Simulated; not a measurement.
## 4-layer 1T-NiS2 (AA) in a perpendicular field

What dipole does a perpendicular field induce in the 4-layer 1T-NiS2 (AA)? A positive field points along +c.

Main program and level: unnamed code; plane-wave DFT, PBE-D3(BJ), built-in PAW (set soft_1); PAW set soft_1.

**1. Starting point**

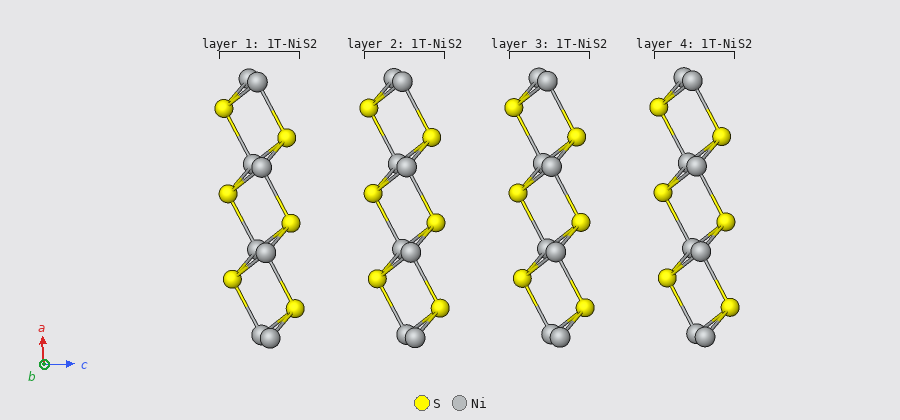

Start, viewed from the side, with the c axis across the page; sulfur yellow, nickel light grey. 3×1×1 cells are drawn. Some periodic images of atoms are drawn too.

The cell holds 12 atoms: 8 S and 4 Ni. Cell: a = 3.350 Å, b = 3.350 Å, c = 65.250 Å, α = 90.0°, β = 90.0°, γ = 120.0°. Regions: layer 1: 1T-NiS2, 3 atoms (2 S and 1 Ni); layer 2: 1T-NiS2, 3 atoms (2 S and 1 Ni); layer 3: 1T-NiS2, 3 atoms (2 S and 1 Ni); layer 4: 1T-NiS2, 3 atoms (2 S and 1 Ni). Vacuum lies along c.

**2. Relaxation**

The starting cell is a guess, so the in-plane lattice and the atoms are relaxed first, with the slab cut off from its images along the normal.

The input, input.yaml:

```yaml
crystal:
  lattice:
    - [3.35, 0.0, 0.0]
    - [-1.675, 2.9011851027, 0.0]
    - [0.0, 0.0, 65.2496509544]
  atoms:
    - { symbol: S, position: [0.6666666667, 0.3333333333, 0.3685843472] }
    - { symbol: Ni, position: [0.0, 0.0, 0.3841967888] }
    - { symbol: S, position: [0.3333333333, 0.6666666667, 0.3998092305] }
    - { symbol: S, position: [0.6666666667, 0.3333333333, 0.445786488] }
    - { symbol: Ni, position: [0.0, 0.0, 0.4613989296] }
    - { symbol: S, position: [0.3333333333, 0.6666666667, 0.4770113713] }
    - { symbol: S, position: [0.6666666667, 0.3333333333, 0.5229886287] }
    - { symbol: Ni, position: [0.0, 0.0, 0.5386010704] }
    - { symbol: S, position: [0.3333333333, 0.6666666667, 0.554213512] }
    - { symbol: S, position: [0.6666666667, 0.3333333333, 0.6001907695] }
    - { symbol: Ni, position: [0.0, 0.0, 0.6158032112] }
    - { symbol: S, position: [0.3333333333, 0.6666666667, 0.6314156528] }
  periodic: [true, true, false]
kpoints:
  mp_grid: { grid: [12, 12, 1] }
hamiltonian:
  xc: pbe
  dispersion: d3bj
  pseudopotentials: { kind: paw, paw: { folder: soft_1 } }
scf:
  occupations: { method: fermi_dirac, width: 0.05 }
  convergence: { dr2_threshold: 1.0e-09 }
relax:
  f_tol: 0.004
  max_steps: 90
  cell: {}
output:
  write_potential: true
  write_density: true
  volumetric_format: npy
```

Started as:

```console
$ dft run input.yaml --threads 4 --pin off --max-ram 8192MiB --backend cpu --events-out ev --progress --plain --runs-dir out
```

Numbers of over 12 decimals in the logs are rounded to 6 here.

Log:

```text
Warning: relax.cell: scf.convergence.dr2_threshold = 1e-9 eV is looser than the 1.62799379454e-10 eV advised for a relaxation that steers and ends on the stress (1e-10 eV for each atom of the cell: 12, times the square of relax.cell.stress_2d_tol = 0.05 N/m over 27.1 Å (the atoms' height at the walk's start and 5 Å past either face), 1.842e-2 GPa, over a crystal's default 0.05). What an SCF threshold leaves in a stress goes as its square root, and in the free energy as the threshold itself, and one threshold admits the most on a small cell: [figures from the program's tests cut] Set scf.convergence.dr2_threshold to 1.62799379454e-10 eV or tighter. [rest of the remark cut]
Engine: dft, x86_64-unknown-linux-gnu
Pseudopotentials: kind: paw
Pseudopotential: S, paw, valence charge 6, recommended cutoff 420 eV (normal), soft_1/S.paw
Pseudopotential: Ni, paw, valence charge 18, recommended cutoff 420 eV (normal), soft_1/Ni.paw
Functional definition: PBE
  parameter kappa = 0.804
  parameter beta = 0.066725
  exchange = pbe_x(kappa = kappa, mu = beta*pi^2/3)
  correlation = pbe_c(beta = beta)
Crystal: 12 atoms, lattice volume = 634.159 Å³
Basis set: ecut = 420 eV, 12519 PW (Γ), exchange–correlation on 48×48×900 points (8 copies of the dense FFT grid, shifted against one another)
Bands: 72, of which v1, the nominal top of the filled ones, is band 60 counted from 1 (59 counted from 0)
Symmetry: 12 space group operations
Space group: P-3m1 (ITA 164), of the structure as read, at distance tolerance 8.6e-5 Å
k-points: 19 of 144
Non-local potential: S, projectors of the file, l = 0: 2, l = 1: 2, l = 2: 1
Non-local potential: Ni, projectors of the file, l = 0: 3, l = 1: 2, l = 2: 3, l = 3: 1
PAW form: soft (Blöchl's): semilocal exchange-correlation on the pseudo side does not see the compensation charge
PAW one-centre angular grid: S, 110 points (default); XC on 64 Gauss nodes
PAW one-centre angular grid: Ni, 590 points (default); XC on 64 Gauss nodes
Initial density: superposition of atomic densities (neutral atoms: chi_scale 0, normalization atom)
Initial wavefunctions: pseudopotential atomic-orbital guess
Functional: x = pbe(κ = 0.804, μ = 0.219515), c = pbe(β = 0.066725)
SCF iter   1: F=—  HF=-30582.906542 eV  |F-HF|=—  |Δ(HF+E_count)|=         —  Δρ=4.15e-2  dr2=1.26e1  ethr=3.10e-3  ⟨swp⟩=22.4  Hψ=11279  notcnv=0
preconditioner: auto → LDOS  [metal: Δε(μ)=0.035 eV  Ē_g=8.406 eV  σ=0.050 eV  W_gap=0.17  n_scr=42 (ndim 8)  ℏωp=13.8 eV  f_vac=0.683  D(μ)=5.42/eV (n_scr^D=24)  β→1.0]
SCF iter   2: F=—  HF=-30581.218074 eV  |F-HF|=—  |Δ(HF+E_count)|=    1.69e0  Δρ=2.93e-2  dr2=4.83e0  ethr=3.10e-3  ⟨swp⟩=5.4  Hψ=3291  notcnv=0  defer=3
SCF iter   3: F=—  HF=-30581.159495 eV  |F-HF|=—  |Δ(HF+E_count)|=   5.86e-2  Δρ=2.25e-2  dr2=2.65e0  ethr=3.10e-3  ⟨swp⟩=4.6  Hψ=3117  notcnv=0  defer=6
SCF iter   4: F=—  HF=-30580.940772 eV  |F-HF|=—  |Δ(HF+E_count)|=   2.19e-1  Δρ=9.44e-3  dr2=5.13e-1  ethr=2.21e-3  ⟨swp⟩=2.7  Hψ=1799  notcnv=0  defer=4
SCF iter   5: F=—  HF=-30580.908946 eV  |F-HF|=—  |Δ(HF+E_count)|=   3.18e-2  Δρ=8.59e-4  dr2=8.71e-3  ethr=4.27e-4  ⟨swp⟩=3.5  Hψ=2353  notcnv=0  defer=4
SCF iter   6: F=—  HF=-30580.912092 eV  |F-HF|=—  |Δ(HF+E_count)|=   3.15e-3  Δρ=2.33e-3  dr2=2.19e-2  ethr=7.26e-6  ⟨swp⟩=3.5  Hψ=3552  notcnv=0  defer=3
SCF iter   7: F=—  HF=-30580.909863 eV  |F-HF|=—  |Δ(HF+E_count)|=   2.23e-3  Δρ=7.74e-4  dr2=2.59e-3  ethr=7.26e-6  ⟨swp⟩=2.8  Hψ=2181  notcnv=0  defer=3
SCF iter   8: F=—  HF=-30580.909632 eV  |F-HF|=—  |Δ(HF+E_count)|=   2.31e-4  Δρ=1.06e-4  dr2=7.19e-5  ethr=2.16e-6  ⟨swp⟩=2.5  Hψ=2590  notcnv=0  defer=3
SCF iter   9: F=—  HF=-30580.909591 eV  |F-HF|=—  |Δ(HF+E_count)|=   4.13e-5  Δρ=3.88e-5  dr2=6.96e-6  ethr=5.99e-8  ⟨swp⟩=3.3  Hψ=3209  notcnv=0  defer=3
SCF iter  10: F=—  HF=-30580.909482 eV  |F-HF|=—  |Δ(HF+E_count)|=   1.09e-4  Δρ=1.71e-5  dr2=1.75e-6  ethr=5.80e-9  ⟨swp⟩=3.3  Hψ=2946  notcnv=0  defer=4
SCF iter  11: F=—  HF=-30580.909482 eV  |F-HF|=—  |Δ(HF+E_count)|=   1.32e-7  Δρ=8.87e-6  dr2=3.18e-7  ethr=1.46e-9  ⟨swp⟩=2.0  Hψ=2091  notcnv=0  defer=3
SCF iter  12: F=—  HF=-30580.909482 eV  |F-HF|=—  |Δ(HF+E_count)|=   2.86e-8  Δρ=1.59e-6  dr2=1.88e-8  ethr=2.65e-10  ⟨swp⟩=3.3  Hψ=2817  notcnv=0  defer=3
SCF iter  13: F=—  HF=-30580.909482 eV  |F-HF|=—  |Δ(HF+E_count)|=   9.17e-9  Δρ=7.57e-7  dr2=3.95e-9  ethr=1.57e-11  ⟨swp⟩=3.1  Hψ=2859  notcnv=0  defer=3
SCF iter  14: F=-30580.909482 eV  HF=-30580.909482 eV  |F-HF|=5.64e-10  |Δ(HF+E_count)|=   2.48e-9  Δρ=3.34e-7  dr2=4.78e-10  ethr=1.00e-12  ⟨swp⟩=12.5  Hψ=11799  notcnv=0
SCF 1 converged in 14 iterations: F = -30580.909482 eV  dr2 = 4.78e-10
  greatest PAW one-centre occupation: 1.000 electrons in one spin orbital (limit 2), on the Ni atom at site 7 (counted from 0), in its partial waves of l = 1
relax step   1: F+E_penalty+E_count = -30580.90948199 eV  Δ(F+E_penalty+E_count) = +0.000e0 eV  max|allowed force component| = 1.956e0 eV/Å  Δτ_max = 0.0000 Å  P = +17.978 N/m  Ω = 634.159 Å³  fix = [c, alpha, beta]  reactions: c +0.000 N/m  (14 SCF iters, accepted)
Crystal: 12 atoms, lattice volume = 619.484 Å³
Basis set: ecut = 420 eV, 12303 PW (Γ), exchange–correlation on 48×48×900 points (8 copies of the dense FFT grid, shifted against one another)
Initial density: handed on by an earlier stage of this run
Initial wavefunctions: those handed on with the density
iter 1 solved again at ethr=1.23e-4 eV; its pass at ethr=3.10e-3 eV (dr2=1.48e-1 eV) is discarded
SCF iter   1: F=—  HF=-30581.958047 eV  |F-HF|=—  |Δ(HF+E_count)|=         —  Δρ=8.43e-3  dr2=1.55e-1  ethr=1.23e-4  ⟨swp⟩=3.3  Hψ=10153  notcnv=0
preconditioner: auto → LDOS  [metal: Δε(μ)=0.017 eV  Ē_g=7.891 eV  σ=0.050 eV  W_gap=0.09  n_scr=42 (ndim 8)  ℏωp=14.0 eV  f_vac=0.684  D(μ)=4.78/eV (n_scr^D=24)  β→1.0]
SCF iter   2: F=—  HF=-30581.961121 eV  |F-HF|=—  |Δ(HF+E_count)|=   3.07e-3  Δρ=3.20e-3  dr2=5.33e-2  ethr=1.23e-4  ⟨swp⟩=4.2  Hψ=2732  notcnv=0  defer=3
SCF iter   3: F=—  HF=-30581.956000 eV  |F-HF|=—  |Δ(HF+E_count)|=   5.12e-3  Δρ=2.51e-3  dr2=3.22e-2  ethr=4.44e-5  ⟨swp⟩=3.7  Hψ=3518  notcnv=0  defer=6
SCF iter   4: F=—  HF=-30581.952796 eV  |F-HF|=—  |Δ(HF+E_count)|=   3.20e-3  Δρ=1.04e-3  dr2=6.99e-3  ethr=2.68e-5  ⟨swp⟩=2.2  Hψ=1640  notcnv=0  defer=7
SCF iter   5: F=—  HF=-30581.952409 eV  |F-HF|=—  |Δ(HF+E_count)|=   3.87e-4  Δρ=1.36e-4  dr2=1.22e-4  ethr=5.83e-6  ⟨swp⟩=2.6  Hψ=2248  notcnv=0  defer=7
SCF iter   6: F=—  HF=-30581.952385 eV  |F-HF|=—  |Δ(HF+E_count)|=   2.43e-5  Δρ=1.29e-4  dr2=8.29e-5  ethr=1.02e-7  ⟨swp⟩=3.6  Hψ=3486  notcnv=0  defer=9
[...]
Initial wavefunctions: pseudopotential atomic-orbital guess (no wavefunctions were taken with the density)
iter 1 solved again at ethr=7.08e-7 eV; its pass at ethr=3.10e-3 eV (dr2=8.50e-4 eV) is discarded
SCF iter   1: F=—  HF=-30582.272098 eV  |F-HF|=—  |Δ(HF+E_count)|=         —  Δρ=6.62e-5  dr2=6.73e-7  ethr=7.08e-7  ⟨swp⟩=5.6  Hψ=17078  notcnv=0
eigensolver tolerance schedule: the retry pair's looser diagonalisation over-reported the residual by 1261.76 of it (diagonalisation noise at 0.41 of the residual, at the tolerance the schedule requests for it); recorded, not acted on — ethr = c·dr2/N_el stays at c = 1.0e-1
preconditioner: auto → LDOS  [metal: Δε(μ)=0.046 eV  Ē_g=7.844 eV  σ=0.050 eV  W_gap=0.22  n_scr=42 (ndim 8)  ℏωp=13.8 eV  f_vac=0.707  D(μ)=6.41/eV (n_scr^D=28)  β→1.0]
SCF iter   2: F=—  HF=-30582.275080 eV  |F-HF|=—  |Δ(HF+E_count)|=   2.98e-3  Δρ=1.11e-5  dr2=1.09e-6  ethr=5.61e-10  ⟨swp⟩=5.2  Hψ=5487  notcnv=0  defer=5
SCF iter   3: F=—  HF=-30582.275078 eV  |F-HF|=—  |Δ(HF+E_count)|=   2.09e-6  Δρ=3.91e-6  dr2=8.33e-8  ethr=5.61e-10  ⟨swp⟩=2.2  Hψ=2076  notcnv=0  defer=5
SCF iter   4: F=—  HF=-30582.275078 eV  |F-HF|=—  |Δ(HF+E_count)|=   1.79e-7  Δρ=2.34e-6  dr2=3.81e-8  ethr=6.94e-11  ⟨swp⟩=4.4  Hψ=4059  notcnv=0  defer=5
SCF iter   5: F=—  HF=-30582.275078 eV  |F-HF|=—  |Δ(HF+E_count)|=   7.38e-7  Δρ=8.39e-7  dr2=7.46e-9  ethr=3.17e-11  ⟨swp⟩=2.1  Hψ=2075  notcnv=0  defer=5
SCF iter   6: F=—  HF=-30582.275078 eV  |F-HF|=—  |Δ(HF+E_count)|=   3.96e-8  Δρ=2.57e-7  dr2=1.18e-9  ethr=6.21e-12  ⟨swp⟩=2.2  Hψ=2305  notcnv=0  defer=5
iter 7 met the thresholds in force, and the SCF goes on: an eigenvalue changes by 1.73 meV, over its tolerance of 1.05 meV (output.eigenvalues, Limitations)
SCF iter   7: F=-30582.275078 eV  HF=-30582.275078 eV  |F-HF|=7.45e-9  |Δ(HF+E_count)|=   1.62e-8  Δρ=1.21e-7  dr2=1.18e-10  ethr=1.00e-12  ⟨swp⟩=22.2  Hψ=11932  notcnv=0
iter 8 met the thresholds in force, and the SCF goes on: an eigenvalue changes by 1.66 meV, over its tolerance of 1.07 meV (output.eigenvalues, Limitations)
SCF iter   8: F=-30582.275078 eV  HF=-30582.275078 eV  |F-HF|=5.00e-9  |Δ(HF+E_count)|=   1.35e-9  Δρ=7.55e-8  dr2=5.49e-11  ethr=1.00e-12  ⟨swp⟩=9.4  Hψ=9501  notcnv=0
Mixer restart at iter 8: flushing history
SCF iter   9: F=-30582.275078 eV  HF=-30582.275078 eV  |F-HF|=6.09e-8  |Δ(HF+E_count)|=   5.55e-9  Δρ=1.38e-6  dr2=6.10e-8  ethr=1.00e-12  ⟨swp⟩=2.0  Hψ=1791  notcnv=0  κ⁻¹=1.0e0(r=1)
SCF iter  10: F=-30582.275078 eV  HF=-30582.275078 eV  |F-HF|=2.92e-9  |Δ(HF+E_count)|=   2.44e-9  Δρ=2.19e-7  dr2=4.26e-10  ethr=1.00e-12  ⟨swp⟩=9.9  Hψ=9982  notcnv=0
SCF 11 converged in 10 iterations: F = -30582.275078 eV  dr2 = 4.26e-10
relax step  11: F+E_penalty+E_count = -30582.27507842 eV  Δ(F+E_penalty+E_count) = -1.597e-4 eV  max|allowed force component| = 1.552e-3 eV/Å  Δτ_max = 0.0000 Å  P = -0.009 N/m  Ω = 636.150 Å³  fix = [c, alpha, beta]  reactions: c -0.000 N/m  stress off target by 9.06e-3 N/m on what of the cell is left free  SCF on the basis re-selected at this cell (its energy is not comparable with the rows above)  (10 SCF iters)
basis re-selected at this cell: Δ(F+E_penalty+E_count) = -1.597e-4 eV, ΔP = -0.006 N/m vs the last step (what re-selecting the basis moved, of the pressure what is left beyond the Pulay correction that the steps carried, after the strain that the cell walked since its last selection, with what the two solves' SCF thresholds leave and, on support functions, any second-order correction that the steps lacked; it is no m [...]
WARN: The output density's exchange-correlation potential varies sharply where the density is thin. Do not read a vacuum level from v_tot or v_xc, or from such a field of the output density. On a cell that repeats whose density bears no net charge and no dipole along the vacuum's axis use v_es (v_loc + v_h of the components); under efield.dipole_correction with no amplitude use v_es + v_field, which holds any externa [...]
SCF converged after 10 iterations
an eigenvalue changed by more than its tolerance at an iteration that met the thresholds in force, so the SCF went on 2 times, its first undamped step at iteration 8: the last check found none over its tolerance
Free energy (F): -30582.275078 eV
Harris-Foulkes:  -30582.275078 eV  (|F-HF|=2.92e-9)
Internal energy: -30582.224885 eV  (E = F + TS)
E sigma→0 (E₀):  -30582.249982 eV
Entropy (-TS):   -0.050193 eV (-4.183 meV/atom)
Fermi energy:    -5.539029 eV
--- Per-component energies (eV) ---
  E_band       = -3507.209885
  E_kinetic    = 2200.950650
  E_local      = -1418836.161409  (includes V_loc(G=0)·N_el)
  E_nonlocal   = -203.673953
  E_hartree    = 708509.594077
  E_xc         = -1163.275701
  E_vxc        = -1245.597084  (∫ρ·V_xc dr)
  E_paw        = -11478.039476  (= ΣΔE_a)
  E_vpaw       = -2441.912859  (= ΣTr[D̂ρ^β])
  E_aug_tail   = 0.003633  (compensation charges beyond the density's cutoff)
  E_ewald      = 690392.680136
  E_disp       = -4.302841  (pairwise vdW)
  E_smearing   = -0.050193  (= −TS)
  E_closure    = 0.000000  (closes the sum)
  Σ components = -30582.275078   (vs F -30582.275078, Δ=0.00e0)
--- Forces (eV/Å), atoms counted from 1 ---
  atom   1  S      0.00000000    -0.00000000     0.00113221
  atom   2  Ni     0.00000000    -0.00000000     0.00001287
  atom   3  S      0.00000000     0.00000000    -0.00155222
  atom   4  S     -0.00000000    -0.00000000     0.00145918
  atom   5  Ni    -0.00000000    -0.00000000    -0.00050577
  atom   6  S      0.00000000     0.00000000    -0.00149715
  atom   7  S     -0.00000000     0.00000000     0.00149715
  atom   8  Ni    -0.00000000     0.00000000     0.00050577
  atom   9  S     -0.00000000     0.00000000    -0.00145918
  atom  10  S     -0.00000000    -0.00000000     0.00155222
  atom  11  Ni     0.00000000     0.00000000    -0.00001287
  atom  12  S      0.00000000     0.00000000    -0.00113221
  max |Σ_I F_I| component: 4.45e-17 eV/Å
--- 2D stress c σ (N/m, compression-positive) ---
       -0.009057       0.000000       0.000000
       -0.000000      -0.009057      -0.000000
        0.000000      -0.000000      -0.000000
  P = ½ c Tr σ = -0.0091 N/m
--- Band table (eV; the first three rows and the last of 19) ---
  k-point 0: bands = [... 56 lower, -5.9527, -5.8294, -5.0133, -4.5684, -4.5684, -4.2993, -4.2670, -4.2670, ... 8 higher]
  k-point 1: bands = [... 56 lower, -5.9941, -5.4682, -5.1839, -4.8526, -4.6591, -4.5338, -4.3284, -4.3249, ... 8 higher]
  k-point 2: bands = [... 56 lower, -6.1842, -6.1807, -5.7571, -5.2923, -4.8983, -4.8222, -4.7361, -4.4320, ... 8 higher]
  k-point 18: bands = [... 56 lower, -7.2770, -7.2770, -7.1201, -7.1201, -5.6565, -5.6565, -5.1184, -5.1184, ... 8 higher]
  the weakly bound empty levels are not read free of the cell's end (no_gap_told)
--- Relaxed structure (10 steps of the walk, 9 accepted, 1 SCFs on fresh bases) ---
  F+E_penalty+E_count = -30582.27507842 eV   max|allowed force component| = 1.552e-3 eV/Å   (the final SCF, on the basis selected at the relaxed cell)
  cell:  # Å, volume = 636.1499 Å³
    - [3.355253, 0, 0]
    - [-1.677627, 2.905735, 0]
    - [0, 0, 65.2496509544]
  atoms:
    - { symbol: S, position: [0.666667, 0.333333, 0.379695] }
    - { symbol: Ni, position: [3.370197945382356e-17, 0, 0.397694] }
    - { symbol: S, position: [0.333333, 0.666667, 0.415193] }
    - { symbol: S, position: [0.666667, 0.333333, 0.448177] }
    - { symbol: Ni, position: [1.1165777674954578e-17, 0, 0.465871] }
    - { symbol: S, position: [0.333333, 0.666667, 0.483635] }
    - { symbol: S, position: [0.666667, 0.333333, 0.516365] }
    - { symbol: Ni, position: [-1.1165777674954652e-17, 0, 0.534129] }
    - { symbol: S, position: [0.333333, 0.666667, 0.551823] }
    - { symbol: S, position: [0.666667, 0.333333, 0.584807] }
    - { symbol: Ni, position: [-3.3701979453823683e-17, 0, 0.602306] }
    - { symbol: S, position: [0.333333, 0.666667, 0.620305] }
```

Run time: 3 min. Hardware: 4 threads of Intel Xeon Platinum 8375C at 2.90GHz (Ice Lake), shared host; peak memory 1.8 GiB.

This run has no spin polarisation, although Ni can carry a moment.

Relaxation path:

```csv
step,energy less that of the first step (eV),largest force component (eV/Å),volume (Å³)
1,0.0000,1.9560,634.16
2,-1.0427,0.5867,619.48
3,-1.2158,0.1308,624.81
4,-1.2794,0.0959,629.11
5,-1.3333,0.0770,632.68
6,-1.3590,0.0693,634.82
7,-1.3546,0.0803,636.03
8,-1.3653,0.0156,635.98
9,-1.3654,0.0016,636.10
10,-1.3654,0.0015,636.15
11*,-1.3656,0.0016,636.15
```

Relaxation steps marked * repeat the geometry before them on a plane-wave basis chosen anew for their cell, so energy and pressure can jump there. Relaxation step 7 was tried and not accepted.

Forces are held to the 12 operations that the run works with; a distortion that breaks them can't arise in this run.

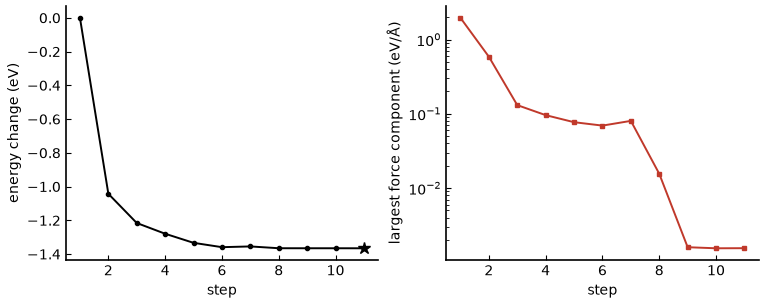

Energy and largest force along the relaxation. Stars mark steps on a basis chosen anew.

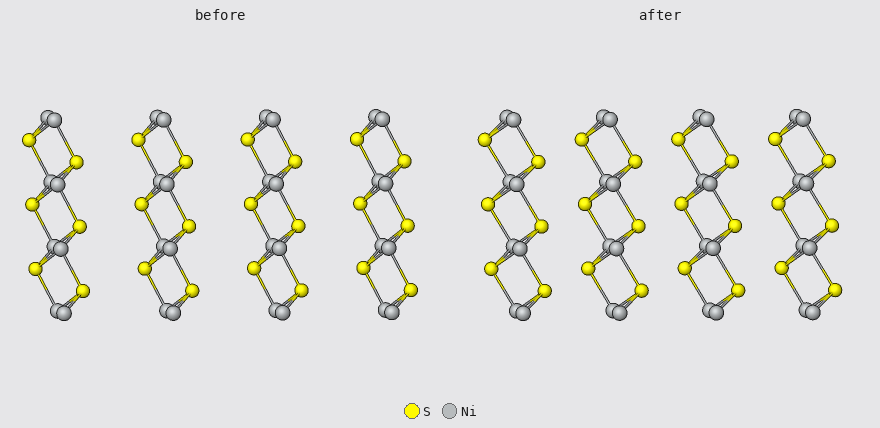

Before and after, at one scale.

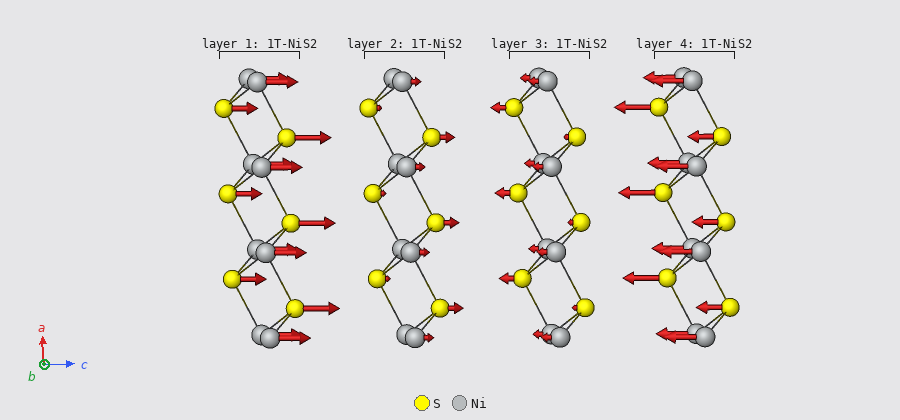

Displacements in the relaxation, exaggerated, measured against the changing cell; the longest in the cell stands for 1.00 Å. 3×1×1 cells are drawn. Some periodic images of atoms are drawn too.

| cell as run | before | after | change |
| --- | --- | --- | --- |
| a (Å) | 3.350 | 3.355 | +0.2 % |
| b (Å) | 3.350 | 3.355 | +0.2 % |

The atoms that moved most (Å, along periodic axes as changes of fractional coordinates times the final cell, across vacuum about the mean position):

| atom | dx | dy | dz | length |
| --- | --- | --- | --- | --- |
| S10 | 0.000 | 0.000 | -1.004 | 1.004 |
| S3 | 0.000 | 0.000 | 1.004 | 1.004 |
| Ni2 | 0.000 | 0.000 | 0.881 | 0.881 |
| Ni11 | 0.000 | 0.000 | -0.881 | 0.881 |
| S12 | 0.000 | 0.000 | -0.725 | 0.725 |
| S1 | 0.000 | 0.000 | 0.725 | 0.725 |
| S6 | 0.000 | 0.000 | 0.432 | 0.432 |
| S7 | 0.000 | 0.000 | -0.432 | 0.432 |

The relaxed structure:

```cif
data_structure
_symmetry_space_group_name_H-M 'P 1'
_symmetry_Int_Tables_number 1
_cell_length_a 3.3553
_cell_length_b 3.3553
_cell_length_c 65.2497
_cell_angle_alpha 90.000
_cell_angle_beta 90.000
_cell_angle_gamma 120.000
_cell_volume 636.15
loop_
_atom_site_label
_atom_site_type_symbol
_atom_site_fract_x
_atom_site_fract_y
_atom_site_fract_z
_atom_site_occupancy
S1 S 0.66667 0.33333 0.37969 1
Ni2 Ni 0.00000 0.00000 0.39769 1
S3 S 0.33333 0.66667 0.41519 1
S4 S 0.66667 0.33333 0.44818 1
Ni5 Ni 0.00000 0.00000 0.46587 1
S6 S 0.33333 0.66667 0.48364 1
S7 S 0.66667 0.33333 0.51636 1
Ni8 Ni 0.00000 0.00000 0.53413 1
S9 S 0.33333 0.66667 0.55182 1
S10 S 0.66667 0.33333 0.58481 1
Ni11 Ni 0.00000 0.00000 0.60231 1
S12 S 0.33333 0.66667 0.62031 1
```

Numbers from this step:

```yaml
energy_at_zero_smearing: -30582.2500 eV
```

The lattice constant a goes from 3.350 to 3.355 Å.

(Continued in part 2 of 2.)

[Logs are printed without paths, hosts, clocks, repeated set-up lines and the standing remarks that a program may print on its own settings, such as how far it seeks lower states.]

[Hosts, paths, dates, database ids (printed as entryN), source tags and the programs' standing remarks are cut or masked in the printed files.]

[Maps of the electrostatic potential energy from the program leave out the sawtooth potential of an applied field or a dipole correction, so their vacuum need not be flat; planar profiles and work functions include it.]
